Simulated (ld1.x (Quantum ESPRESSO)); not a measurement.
# Pseudopotential generation, with input and output: Ti

System: titanium (Ti, Z = 22), core [Ar], reference valence 3d2 4s0.5 4p0 (an ion of charge +1.5), valence charge 4.
Method: PAW potential, LDA (PZ), scalar-relativistic, made with ld1.x (Quantum ESPRESSO) 7.5.

Results in brief:

- outcome: generated, with a ghost state
- cutoffs needed: 10 Ry and 12 Ry (the cutoffs, on a coarse ladder, from which the occupation-weighted sum of valence levels, in a spherical-Bessel basis at the reference potential, stays within 10 and 1 mRy of its value at 400 Ry); ghost states and empty shells don't enter this sum
- ghost test: ghost state below the valence levels: s at -22.7 eV (spherical-Bessel basis up to 400 Ry, 20 bohr box)
- configuration tests: test run stopped at test 1 of 9 (negative rho)
- lowest eigenvalue of the overlap operator S in a Bessel basis (separate test): 0.54 (s channel)
- range over which the phases arctan(r u′/u) at the test radius agree within 0.05 rad (a looser test near the poles than one of phase shifts): p: up to about 1.6 Ry; d: up to about 3.3 Ry; s: not judged, the stored energies step over a narrow level
- hardware: 1 CPU thread, shared host
- wall time: 1.1 s

Remarks:

The potential has a bound ghost state, so it can't be used as it stands.

Input file:
```
 &input
   title='Ti', zed=22., rel=1, dft='PZ', iswitch=3,
   config='[Ar] 3d2 4s0.5 4p0',
   nld=3, rlderiv=3.30, eminld=-3.0, emaxld=5.0, deld=0.02
 /
 &inputp
   pseudotype=3, lpaw=.true., tm=.true., lloc=-1, rcloc=2.10,
   nlcc=.true., rcore=2.98,
   which_augfun='BESSEL', rmatch_augfun=2.10,
   file_pseudopw='Ti.UPF', file_wfcaegen='ae.wfc', file_wfcncgen='nc.wfc', file_beta='beta', file_chi='chi', file_wfcusgen='us.wfc'
 /
6
4S  1  0   0.50   0.00  2.15  2.40  0.0
4S  1  0   0.00  -0.45  2.15  2.40  0.0
4P  2  1   0.00   0.00  2.55  3.05  0.0
4P  2  1   0.00  -0.25  2.55  3.05  0.0
3D  3  2   2.00   0.00  2.35  2.90  0.0
3D  3  2   0.00   0.85  2.35  2.90  0.0
 &test
   configts(1)='3d2 4s0.5 4p0'
 /
```

Input of the test run:
```
 &input
   title='Ti', zed=22., rel=1, dft='PZ', iswitch=2,
   config='[Ar] 3d2 4s0.5 4p0'
 /
 &test
   file_pseudo='Ti.UPF', nconf=10,
   configts(1)='3d2 4s0.5 4p0',
   configts(2)='3d2 4s2 4p0',
   configts(3)='3d2 4s1 4p0',
   configts(4)='3d2 4s0 4p0',
   configts(5)='3d1 4s0 4p0',
   configts(6)='3d3 4s0 4p0',
   configts(7)='3d2 4s1 4p1',
   configts(8)='3d2 4s1.5 4p0',
   configts(9)='3d2 4s0.5 4p0', lsdts(9)=1,
   configts(10)='3d2 4s2 4p0', lsdts(10)=1
 /
```

Launched with:
```bash
ld1.x < Ti.in > Ti.out
```

Log:
```
     Program LD1 v.7.5
     --------------------------- All-electron run ----------------------------

     Ti
     scalar relativistic calculation

     atomic number is 22.00
     dft =PZ   lsd =0 sic =0 latt =0  beta=0.20 tr2=1.0E-14
     Exchange-correlation= PZ
                           (   1   1   0   0   0   0   0)
     mesh =1177 r(mesh) = 100.37945 a.u. xmin = -7.00 dx = 0.01250
     1 Ry =  13.60569312 eV, c = 137.03599908

     n l     nl                  e(Ry)          e(Ha)          e(eV)
     1 0     1S 1( 2.00)      -357.7787      -178.8893     -4867.8270
     2 0     2S 1( 2.00)       -40.2025       -20.1012      -546.9823
     2 1     2P 1( 6.00)       -33.4794       -16.7397      -455.5110
     3 0     3S 1( 2.00)        -5.4251        -2.7125       -73.8118
     3 1     3P 1( 6.00)        -3.6990        -1.8495       -50.3279
     3 2     3D 1( 2.00)        -1.1521        -0.5760       -15.6744
     4 0     4S 1( 0.50)        -1.0151        -0.5075       -13.8107
     4 1     4P 1( 0.00)        -0.7078        -0.3539        -9.6299

     final scf error:  6.5E-15 reached in  40 iterations

     Etot =   -1702.441055 Ry,    -851.220527 Ha,  -23162.890548 eV

     Ekin =    1715.858778 Ry,     857.929389 Ha,   23345.447977 eV
     Encl =   -4034.217087 Ry,   -2017.108543 Ha,  -54888.319677 eV
     Eh   =     695.467938 Ry,     347.733969 Ha,    9462.323342 eV
     Exc  =     -79.550684 Ry,     -39.775342 Ha,   -1082.342191 eV

     normalization and overlap integrals

     s(1S/1S) =  1.000000  <r> =   0.0697  <r2> =    0.0065  r(max) =   0.0455
     s(2S/2S) =  1.000000  <r> =   0.3259  <r2> =    0.1256  r(max) =   0.2682
     s(2P/2P) =  1.000000  <r> =   0.2903  <r2> =    0.1040  r(max) =   0.2196
     s(3S/3S) =  1.000000  <r> =   1.0089  <r2> =    1.1755  r(max) =   0.8685
     s(3P/3P) =  1.000000  <r> =   1.0860  <r2> =    1.3909  r(max) =   0.9016
     s(3D/3D) =  1.000000  <r> =   1.4741  <r2> =    2.8098  r(max) =   0.9719
     s(4S/4S) =  1.000000  <r> =   3.0273  <r2> =   10.3809  r(max) =   2.6418
     s(4P/4P) =  1.000000  <r> =   3.6238  <r2> =   14.9252  r(max) =   3.1470

     ------------------------ End of All-electron run ------------------------

     --------------------- Generating PAW atomic setup --------------------

      Generating local potential from pseudized AE potential:
      Matching radius rcloc =   2.1000

      Local pseudo, rcloc= 2.083 Estimated cut-off energy=     5.36 Ry

      Computing core charge for nlcc:

       r > 2.99 : true rho core
       r < 2.99 : rho core = a sin(br)/r    a=   0.04  b=   0.96

      Integrated core pseudo-charge :   0.16
      Wfc-us  4S rcutus= 2.420  Estimated cut-off energy=     7.29 Ry
      Wfc-us  4S rcutus= 2.420  Estimated cut-off energy=     8.03 Ry
      Wfc-us  4P rcutus= 3.031  Estimated cut-off energy=     8.06 Ry
      Wfc-us  4P rcutus= 3.031  Estimated cut-off energy=     8.83 Ry
      Wfc-us  3D rcutus= 2.883  Estimated cut-off energy=    14.35 Ry
      Wfc-us  3D rcutus= 2.883  Estimated cut-off energy=    13.71 Ry

     Required augmentation: BESSEL   radius:    2.100000
     Suggested rho cutoff for augmentation:  22.31 Ry

     Estimated PAW energy =  -82.323890 Ryd

     The PAW screened D coefficients
     0.41062     0.42888     0.00000     0.00000     0.00000     0.00000
     0.42888     0.44691     0.00000     0.00000     0.00000     0.00000
     0.00000     0.00000     0.31021     0.30238     0.00000     0.00000
     0.00000     0.00000     0.30238     0.29528     0.00000     0.00000
     0.00000     0.00000     0.00000     0.00000    -1.07257    -0.07562
     0.00000     0.00000     0.00000     0.00000    -0.07562     0.21109

     The PAW descreened D coefficients (US)
     0.47167     0.45600     0.00000     0.00000     0.00000     0.00000
     0.45600     0.44202     0.00000     0.00000     0.00000     0.00000
     0.00000     0.00000     0.16259     0.13967     0.00000     0.00000
     0.00000     0.00000     0.13967     0.12046     0.00000     0.00000
     0.00000     0.00000     0.00000     0.00000     3.13089     1.49340
     0.00000     0.00000     0.00000     0.00000     1.49340     0.60204

     ------------------- End of pseudopotential generation -------------------

     --------------------------- All-electron run ----------------------------

     Ti
     scalar relativistic calculation

     atomic number is 22.00
     dft = SLA  PZ   NOGX NOGC   lsd =0 sic =0 latt =0  beta=0.20 tr2=1.0E-14
     Exchange-correlation=  SLA  PZ   NOGX NOGC
                           (   1   1   0   0   0   0   0)
     mesh =1177 r(mesh) = 100.37945 a.u. xmin = -7.00 dx = 0.01250
     1 Ry =  13.60569312 eV, c = 137.03599908

     n l     nl                  e(Ry)          e(Ha)          e(eV)
     1 0     1S 1( 2.00)      -357.7787      -178.8893     -4867.8270
     2 0     2S 1( 2.00)       -40.2025       -20.1012      -546.9823
     2 1     2P 1( 6.00)       -33.4794       -16.7397      -455.5110
     3 0     3S 1( 2.00)        -5.4251        -2.7125       -73.8118
     3 1     3P 1( 6.00)        -3.6990        -1.8495       -50.3279
     3 2     3D 1( 2.00)        -1.1521        -0.5760       -15.6744
     4 0     4S 1( 0.50)        -1.0151        -0.5075       -13.8107
     4 1     4P 1( 0.00)        -0.7078        -0.3539        -9.6299

     final scf error:  6.5E-15 reached in  40 iterations

     Etot =   -1702.441055 Ry,    -851.220527 Ha,  -23162.890548 eV

     Ekin =    1715.858778 Ry,     857.929389 Ha,   23345.447977 eV
     Encl =   -4034.217087 Ry,   -2017.108543 Ha,  -54888.319677 eV
     Eh   =     695.467938 Ry,     347.733969 Ha,    9462.323342 eV
     Exc  =     -79.550684 Ry,     -39.775342 Ha,   -1082.342191 eV

     normalization and overlap integrals

     s(1S/1S) =  1.000000  <r> =   0.0697  <r2> =    0.0065  r(max) =   0.0455
     s(2S/2S) =  1.000000  <r> =   0.3259  <r2> =    0.1256  r(max) =   0.2682
     s(2P/2P) =  1.000000  <r> =   0.2903  <r2> =    0.1040  r(max) =   0.2196
     s(3S/3S) =  1.000000  <r> =   1.0089  <r2> =    1.1755  r(max) =   0.8685
     s(3P/3P) =  1.000000  <r> =   1.0860  <r2> =    1.3909  r(max) =   0.9016
     s(3D/3D) =  1.000000  <r> =   1.4741  <r2> =    2.8098  r(max) =   0.9719
     s(4S/4S) =  1.000000  <r> =   3.0273  <r2> =   10.3809  r(max) =   2.6418
     s(4P/4P) =  1.000000  <r> =   3.6238  <r2> =   14.9252  r(max) =   3.1470

     ------------------------ End of All-electron run ------------------------

     Computing logarithmic derivative in   3.28783
     Computing logarithmic derivative in   3.28783
     Computing the partial wave expansion
     R is outside the sphere for l=    0 j= 0.00
     R is outside the sphere for l=    0 j= 0.00
     R is outside the sphere for l=    1 j= 0.00
     R is outside the sphere for l=    1 j= 0.00
     R is outside the sphere for l=    2 j= 0.00
     R is outside the sphere for l=    2 j= 0.00

     ---------------------- Testing the pseudopotential ----------------------

     Ti
     scalar relativistic calculation

     atomic number is 22.00   valence charge is  4.00
     dft = SLA  PZ   NOGX NOGC   lsd =0 sic =0 latt =0  beta=0.20 tr2=1.0E-14
     mesh =1177 r(mesh) = 100.37945 xmin = -7.00 dx = 0.01250

     n l     nl             e AE (Ry)        e PS (Ry)    De AE-PS (Ry)
     3 2     3D   1( 2.00)       -1.15205       -1.15205        0.00000
     1 0     4S   1( 0.50)       -1.01507       -1.01507        0.00000
     2 1     4P   1( 0.00)       -0.70778       -0.70778        0.00000

     eps = 1.0E-16  iter =  3

     Etot =   -1702.441055 Ry,    -851.220527 Ha,  -23162.890548 eV
     Etotps =   -82.323891 Ry,     -41.161946 Ha,   -1120.073603 eV

     Ekin =      17.200156 Ry,       8.600078 Ha,     234.020045 eV
     Encl =     -23.298243 Ry,     -11.649121 Ha,    -316.988739 eV
     Ehrt =       3.324878 Ry,       1.662439 Ha,      45.237271 eV
     Ecxc =     -79.550683 Ry,     -39.775341 Ha,   -1082.342180 eV
     (Ecc =      -0.033853 Ry,      -0.016927 Ha,      -0.460595 eV)

     ---------------------- End of pseudopotential test ----------------------
```

Output of the test run (extracts):
```
     ---------------------- Testing the pseudopotential ----------------------

     Ti
     scalar relativistic calculation

     atomic number is 22.00   valence charge is  4.00
     dft =SLA  PZ   NOGX NOGC   lsd =0 sic =0 latt =0  beta=0.20 tr2=1.0E-14
     mesh =1177 r(mesh) = 100.37945 xmin = -7.00 dx = 0.01250

     n l     nl             e AE (Ry)        e PS (Ry)    De AE-PS (Ry)
     3 2     3D   1( 2.00)       -1.15205       -1.15205        0.00000
     1 0     4S   1( 0.50)       -1.01507       -1.01507        0.00000
     2 1     4P   1( 0.00)       -0.70778       -0.70778        0.00000

     eps = 1.0E-16  iter =  3

     Etot =   -1702.441055 Ry,    -851.220527 Ha,  -23162.890548 eV
     Etotps =   -82.323891 Ry,     -41.161946 Ha,   -1120.073603 eV

     Ekin =      17.200156 Ry,       8.600078 Ha,     234.020045 eV
     Encl =     -23.298243 Ry,     -11.649121 Ha,    -316.988739 eV
     Ehrt =       3.324878 Ry,       1.662439 Ha,      45.237271 eV
     Ecxc =     -79.550683 Ry,     -39.775341 Ha,   -1082.342180 eV
     (Ecc =      -0.033853 Ry,      -0.016927 Ha,      -0.460595 eV)

     ---------------------- End of pseudopotential test ----------------------
```

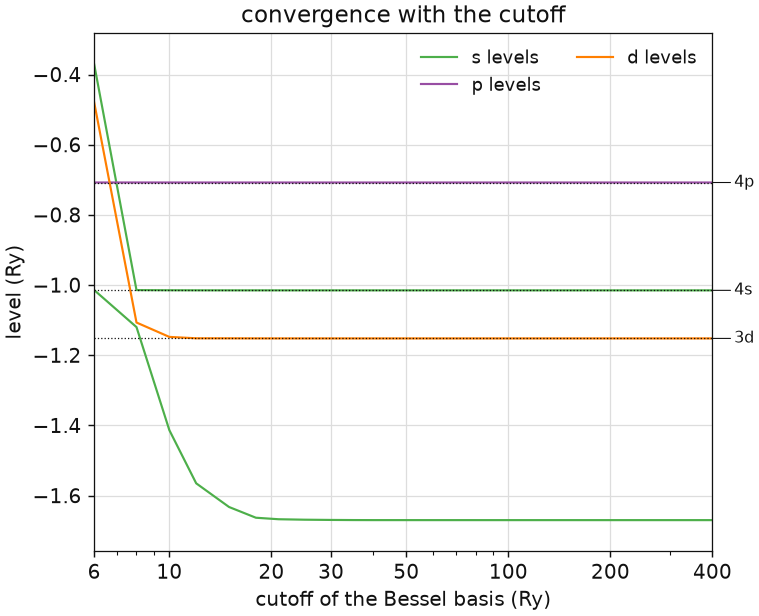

The pseudo-atom Hamiltonian at the reference potential is diagonalised in spherical Bessel functions (20 bohr box) up to the cutoff. Curves: the lowest levels of each channel that holds a bound state. Dotted lines: the all-electron valence levels.

- Ghost states: ghost state below the valence levels: s at -22.7 eV. A ghost is a state of the pseudo-atom that lies below a valence level of its channel, or is bound in a channel without one, and matches no all-electron valence level; bound levels above the valence ones can be real empty states. In Ry: s -1.67.
- All-electron valence levels: 4s: -1.02 Ry; 4p: -0.71 Ry; 3d: -1.15 Ry.
- Onset of the ghost: the lowest s curve lies clearly below the lowest valence level of its channel from about 8 Ry on and ends at -1.67 Ry.

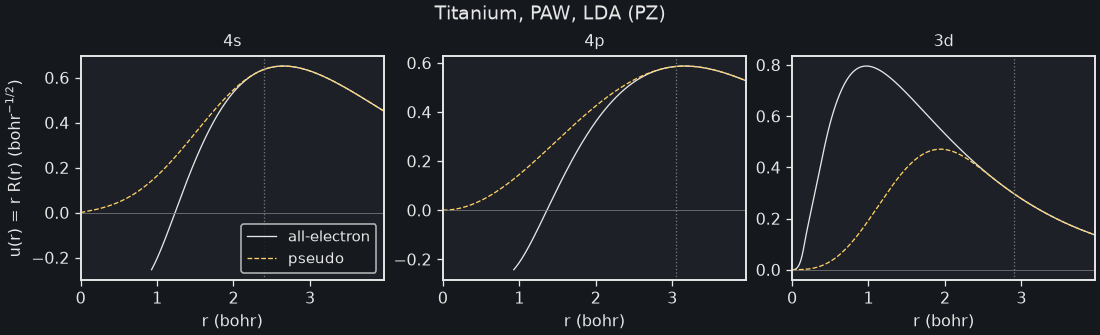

All-electron valence functions (solid) with their pseudo partners (dashed). Dotted lines mark the matching radii. The innermost oscillations of some all-electron curves aren't drawn. Pseudo-waves: 4s has no node; 4p has no node; 3d has no node.

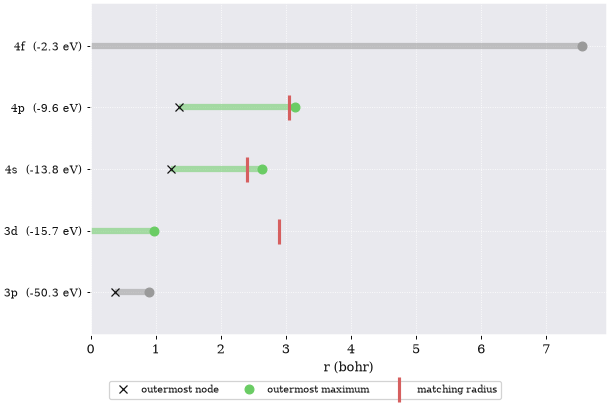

Outer shells of the all-electron reference atom: each bar runs from the outermost node (or the nucleus) to the outermost maximum of u(r); the tick is the radius chosen for the pseudo-wave. Shells without a tick have no pseudo-wave of their own. Levels, nodes and maxima are from ld1.x, scalar-relativistic.

- Radii against the shells: 3d: 2.90 bohr, outside the maximum; 4s: 2.40 bohr, between node and maximum; 4p: 3.05 bohr, between node and maximum.
